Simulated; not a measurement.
# Nudged elastic band of C₂H₅SSi (charge +1) (part 2 of 2)

The same run, continued: C₂H₅SSi, charge +1; RHF/STO-3G. The run did not end well. It belongs to a series of runs on one base structure; here: band between the two ends.

Geometry of the input (Å):
```
C  0.0229  0.1136  -1.4402
Si -0.1763  -0.6645  0.2199
C  0.0795  0.2633  1.7556
S  0.4906  1.8034  1.8283
H  -0.1610  -0.6006  -2.2332
H  -0.6684  0.9443  -1.5474
H  1.0287  0.5086  -1.5479
H  -0.5451  -2.0466  0.3061
H  -0.0709  -0.3214  2.6588
```

The program's output, continued:
```
NEB iter  59: max|band force component| = 2.353e-1 eV/Å  barrier→ = 6.4946 eV  barrier← = 6.5153 eV  CI = image 4  Δτ_max = 0.0291 Å  (140 SCF iters)
the calculation of the forces begins
reference -20572.56764653 eV, -756.0279164227 hartree; 23, 23 occupied and 10, 10 virtual orbitals, 445 factors
these checks for a lower state are left out or cut short: starts, cluster_reference, orbital_swaps, neighbouring_geometries, increment
442 factors; integrals over basis functions are off by at most 3.5e-5 eV
mean field evaluation 1920: about -20578.7978 eV, gradient 5.6e-5 eV
mean field -20578.79784913 eV, -756.2568721455 hartree, gradient 7.7e-5 eV, S^2 0.000000; 0 other end points of the search recorded, 0 dependent functions left out
the calculation of the forces begins
reference -20578.79784913 eV, -756.2568721455 hartree; 23, 23 occupied and 10, 10 virtual orbitals, 442 factors
NEB iter  60: max|band force component| = 2.118e-1 eV/Å  barrier→ = 6.4925 eV  barrier← = 6.5132 eV  CI = image 4  Δτ_max = 0.0263 Å  (142 SCF iters)
```

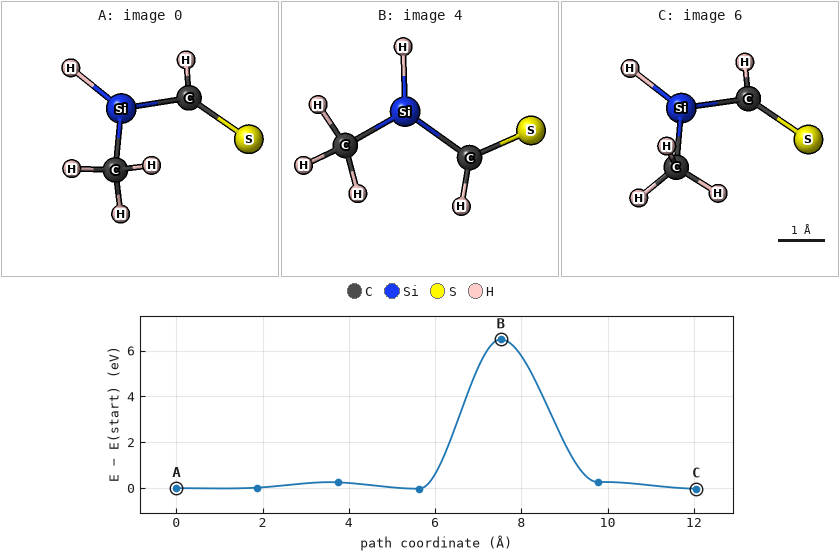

**Figure 1.** Images of the last band (counted from 0; ball-and-stick, seen at a tilt) above the energy along the path; the line is a cubic interpolation that uses the forces. The highest image is number 4, 6.493 eV above the start and 6.513 eV above the end (the climbing image); the end lies 0.021 eV below the start. The path is 12.05 Å long. The band had not converged after 60 iterations.

```
Unfinished report: {"positions_ang":[[-0.24973163859692618,0.04493143149268126,-1.3150464474767571],[0.08688665620742728,-0.6187736659253567,0.19126878868153113],[0.25664516000463833,0.4697164839529097,1.6666061040905993],[0.7178698856319602,-0.02021191341507502,3.0966790034927874],[-0.48453508410834406,0.4231837388076174,-2.351897458647923],[-0.2651083325372433,-0.8833685699410033,-1.9026387977348926],[-0.32770618954545555,1.1089259408373378,-1.082887059510446],[0.2548878849739762,-2.0332208204587388,0.24095129656939596],[0.01079165796996671,1.508826364649627,1.4569545705357045]],"unchecked":["starts","cluster_reference","orbital_swaps","neighbouring_geometries","increment"],"mean_field":{"relativity":"none","state":{"energy":{"ev":-20572.56764652663,"hartree":-756.0279164226635},"converged":true,"gradient_ev":0.00006479674835025024,"stability":{"kind":"minimum","curvature_ev":9.60061401865869},"curvature_floor_ev":0.00030000000000000003,"spin_squared":-1.7763568394002505e-14},"others":[],"fillings":{"estimated":0,"unestimated":0,"tried":0,"untried":0,"excluded_magnetic_sites":0},"n_dropped_functions":0,"n_trapped_functions":0,"passes":{"evaluations":3,"products":25},"factors":{"origin":"Cholesky decomposition","count":445,"bound_ev":0.00002158135187455079},"gradient_stop_ev":0.00009,"reference_kind":"stationary","symmetry":{"irreps":["A"],"axes":[[0.7418522992143352,0.6576655924238636,-0.13088596063815577],[-0.6345392757814264,0.7516110278314209,0.18011321532019114],[0.21682959586086764,-0.05056512023087875,0.9748990178345905]],"occupied":[{"A":23},{"A":23}]},"held":{"pivots":442,"left_out":0,"joined":3},"density_repulsion":{"missed_ev":0.00001578797698180948,"excess_ev":5.889495501656218e-6,"most_excess_ev":0.0001242,"are_drawn_again":false,"n_first_factors":445,"energy_change_ev":0.0,"n_dropped_ends":0}},"factors":{"origin":"Cholesky decomposition","count":445,"bound_ev":0.00002158135187455079},"n_frozen":0,"n_occupied":[23,23],"n_virtual":[10,10],"reference":{"ev":-20572.56764652663,"hartree":-756.0279164226635},"total":{"ev":-20572.56764652663,"hartree":-756.0279164226635},"forces_ev_per_angstrom":[[0.01378509678843799,-0.21125887923631467,0.15349108292946845],[0.03725673299153268,0.05354483623047481,-0.03883017930484451],[-0.02041044379169355,-0.007239311897116434,-0.07447845998772998],[-0.0035658089427360565,-0.0009892629288480164,0.052301028712299406],[0.021691100219831363,0.05600242898322685,-0.044429485631791485],[-0.03266218355557102,0.028194464178660478,-0.047268951917818186],[-0.03582744204799834,0.07291956071448423,-0.033624255042834346],[-0.00028873129623030973,0.0029260686712052827,0.0034414395607342595],[0.02002167963499732,0.0059000952812759445,0.02939778068824144]],"charge_distribution":{"dipole_moment_e_ang":[-0.3104593792478722,-0.07348351771873991,-1.4352365560959994],"mulliken_charges_e":[-0.6964759052919689,0.948028178442998,-0.36833953153380694,0.2912639097175589,0.2761614361942243,0.272021242368472,0.2575619351533802,-0.06405638370092004,0.08383511865005211],"lowdin_charges_e":[-0.5407249648224957,0.8389284558968306,-0.2777971068333045,0.26651016226667856,0.2545335062138817,0.24607274148079816,0.22878977681887946,-0.06302254128121754,0.04670997025995127]},"n_threads":1,"memory_gib":1.7045454550534487,"seconds":{"hamiltonian":0.200134602,"orbitals":0.0,"second_order":0.0,"solver_start":0.0,"cycles":0.0,"cycle":0.0,"perturbative":0.0,"full_ci_increment":0.0,"forces":0.0}}
this run last wrote the band of iteration 60 to [file]
Error: NEB band did not converge after 60 iterations: max|band force component| = 2.12e-1 eV/Å (threshold 5.0e-2); raise `neb.max_iterations` in a new run, which can start from the last band evaluated (`neb.initial_path`, with `crystal.atoms` and `neb.final_atoms` set to its first and last images), add images, or start from endpoints closer to local minima. Where this run's directory can be resumed (`checkpoint.write`), a resume goes on for up to `neb.max_iterations` more; to start a new run from the last band, take its images' positions from the `neb_iteration` event of iteration 60 (`data.images[].positions_ang`), in the event stream of the run that computed that iteration (not this run's, if it was resumed behind it). With `checkpoint.write`, `steps/00-neb/state/checkpoint.json` in the run directory holds the last saved band, under `neb.evaluated.images[].positions_ang` (a band under a hybrid functional on support functions is neither saved nor resumed: `neb.initial_path` says where its path is): check the last entry of `neb.iterations` there, which is earlier than 60 if that iteration was not saved or its write failed. If the band's step has no `state` directory and holds `state.next`, a write was cut short, and the file is under `state.next` instead (behind a loss of power it can be under `state.prev`)
this run wrote the band of iteration 60 to [file] as well, whether or not its events were kept: a new run's `neb.initial_path` can list its `images[].positions_ang`
a run's events are kept only if it was started with --events-out <file>, and are in that file
```

The last band as extended XYZ (Å, eV, eV/Å):
```
9
Properties=species:S:1:pos:R:3:forces:R:3 image=0 energy=-20579.06015
C     0.0229    0.1136   -1.4402    0.0000   0.0010   0.0011
Si   -0.1763   -0.6645    0.2199   -0.0020  -0.0012   0.0015
C     0.0795    0.2633    1.7556    0.0025  -0.0016  -0.0004
S     0.4906    1.8034    1.8283   -0.0002   0.0013  -0.0002
H    -0.1610   -0.6006   -2.2332    0.0004   0.0004   0.0004
H    -0.6684    0.9443   -1.5474   -0.0007  -0.0019   0.0011
H     1.0287    0.5086   -1.5479    0.0016   0.0007  -0.0023
H    -0.5451   -2.0466    0.3061    0.0000   0.0010  -0.0007
H    -0.0709   -0.3214    2.6588   -0.0016   0.0003  -0.0004
9
Properties=species:S:1:pos:R:3:forces:R:3 image=1 energy=-20579.03897
C    -0.0375    0.1480   -1.4466    0.0146   0.0046   0.0020
Si   -0.2762   -0.5892    0.2243   -0.0230  -0.0086   0.0091
C     0.1899    0.2418    1.7711    0.0165   0.0101  -0.0053
S     1.2835    1.3938    1.8910   -0.0323   0.0744  -0.0478
H     0.6421   -0.4651   -2.0316    0.0106  -0.0036   0.0053
H    -0.9915    0.1633   -1.9665    0.0179   0.0120  -0.0080
H     0.3519    1.1570   -1.3912    0.0205  -0.0080  -0.0025
H    -0.8489   -1.9003    0.2995   -0.0584   0.0106   0.0046
H    -0.3133   -0.1493    2.6500    0.0336  -0.0916   0.0427
9
Properties=species:S:1:pos:R:3:forces:R:3 image=2 energy=-20578.80654
C    -0.1824    0.1570   -1.4590   -0.0097  -0.0099   0.0572
Si   -0.0713   -0.6255    0.2090    0.0043  -0.0134  -0.0521
C     0.1610    0.3307    1.7764    0.0397   0.0204   0.0296
S     1.5610    0.4786    2.4939   -0.0261  -0.0461   0.0313
H     0.4617   -0.3702   -2.1559    0.0003   0.0112  -0.0119
H    -1.2025    0.0757   -1.8261   -0.0142   0.0011  -0.0070
H     0.0944    1.2040   -1.4277   -0.0195  -0.0078  -0.0217
H    -0.0760   -2.0605    0.2497    0.0335  -0.0117  -0.0042
H    -0.7458    0.8101    2.1397   -0.0083   0.0563  -0.0214
9
Properties=species:S:1:pos:R:3:forces:R:3 image=3 energy=-20579.08395
C    -0.3077    0.0673   -1.4623   -0.0256   0.0210   0.0183
Si    0.2477   -0.5517    0.1822   -0.0038   0.0015  -0.0137
C     0.1816    0.4452    1.6915    0.0229  -0.0084  -0.0149
S     0.6635   -0.0807    3.1191   -0.0021  -0.0003   0.0383
H     0.2578   -0.3892   -2.2659    0.0492  -0.0184   0.0015
H    -1.3537   -0.1937   -1.6022   -0.0268   0.0061  -0.0006
H    -0.2172    1.1456   -1.5218   -0.0126   0.0027  -0.0179
H     0.7384   -1.8927    0.2961   -0.0005   0.0031  -0.0028
H    -0.2104    1.4500    1.5633   -0.0006  -0.0074  -0.0082
9
Properties=species:S:1:pos:R:3:forces:R:3 image=4 energy=-20572.56765
C    -0.2497    0.0449   -1.3150    0.0138  -0.2113   0.1535
Si    0.0869   -0.6188    0.1913    0.0373   0.0535  -0.0388
C     0.2566    0.4697    1.6666   -0.0204  -0.0072  -0.0745
S     0.7179   -0.0202    3.0967   -0.0036  -0.0010   0.0523
H    -0.4845    0.4232   -2.3519    0.0217   0.0560  -0.0444
H    -0.2651   -0.8834   -1.9026   -0.0327   0.0282  -0.0473
H    -0.3277    1.1089   -1.0829   -0.0358   0.0729  -0.0336
H     0.2549   -2.0332    0.2410   -0.0003   0.0029   0.0034
H     0.0108    1.5088    1.4570    0.0200   0.0059   0.0294
9
Properties=species:S:1:pos:R:3:forces:R:3 image=5 energy=-20578.79785
C    -0.0873    0.0794   -1.4769   -0.0410  -0.0048   0.0269
Si   -0.0929   -0.6065    0.2371    0.0033   0.0183   0.0148
C     0.0536    0.4276    1.7724   -0.0113  -0.0619  -0.0885
S     1.4332    0.6580    2.5047   -0.0147   0.0043   0.0597
H    -1.0769   -0.0563   -1.9097    0.0541   0.0145  -0.0179
H     0.6220   -0.4648   -2.0938   -0.0274  -0.0164   0.0101
H     0.1598    1.1341   -1.4915   -0.0336  -0.0066   0.0114
H    -0.1245   -2.0381    0.3543    0.0253   0.0155  -0.0079
H    -0.8869    0.8664    2.1034    0.0454   0.0372  -0.0086
9
Properties=species:S:1:pos:R:3:forces:R:3 image=6 energy=-20579.08081
C     0.0297    0.1263   -1.4343   -0.0106   0.0029   0.0038
Si   -0.1731   -0.6534    0.2221    0.0047   0.0051  -0.0068
C     0.0776    0.2638    1.7645   -0.0029  -0.0023  -0.0068
S     0.4956    1.8020    1.8395    0.0001  -0.0018  -0.0029
H    -0.9104    0.0802   -1.9771    0.0114   0.0024   0.0014
H     0.7675   -0.4224   -2.0125   -0.0007   0.0060   0.0017
H     0.3397    1.1610   -1.3525   -0.0017  -0.0109  -0.0044
H    -0.5454   -2.0355    0.2850   -0.0015   0.0003   0.0027
H    -0.0812   -0.3219    2.6653    0.0013  -0.0017   0.0112
```

Cost: the run behind this (9 atoms in its input) lasted 68 s of wall time on one thread of AMD EPYC 9R45 (Zen 5). Command: `dft run input.yaml --threads 1 --pin off --max-ram 2048MiB --backend cpu --events-out ev --progress --plain --runs-dir out`. The host was shared, so the time is rough. The program was a development build.
